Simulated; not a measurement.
# AlP: how far functionals differ on the gap

AlP, cubic, space group F4̄3m (No. 216), a = 5.478 Å. Every run used the same cell, in the unnamed code. It was relaxed with r²SCAN.

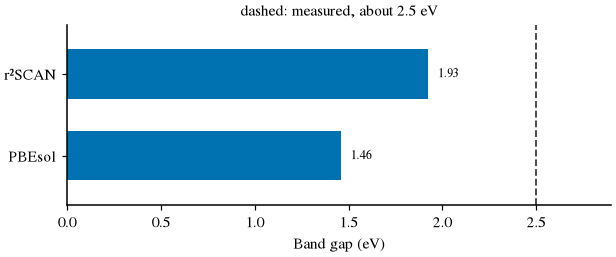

PBEsol gives the smallest gap, 1.46 eV, and r²SCAN the largest, 1.93 eV. Beside the measured gap of about 2.5 eV, PBEsol lies 42 % too low and r²SCAN 23 % too low. Both place the valence top at Γ and the conduction bottom at X.

Unless a measurement is named, the values are calculated.

Wall times in the study that this comes from, which may hold more runs than are used here (unnamed code, r2SCAN, AlP, 2 atoms, cutoff 500 eV), all on 4 threads of Intel Xeon at 2.50GHz (Skylake/Cascade Lake), shared host:

| run | k-mesh | dense mesh | runs | wall time |
| --- | --- | --- | --- | --- |
| SCF | 6×6×6 | – | 1 | 1.6 s |
| cell relaxation | 8×8×8 | – | 2 | 4.4 to 8.4 s each |
| SCF, dense-mesh levels and bands, from a saved state | 8×8×8 | 18×18×18 | 1 | 7 s |
| SCF and states at listed k-points, from a saved state | 8×8×8 | – | 1 | 4.4 s |

Each time is that of one step. Some steps read the files of earlier runs, which need not all be listed here.
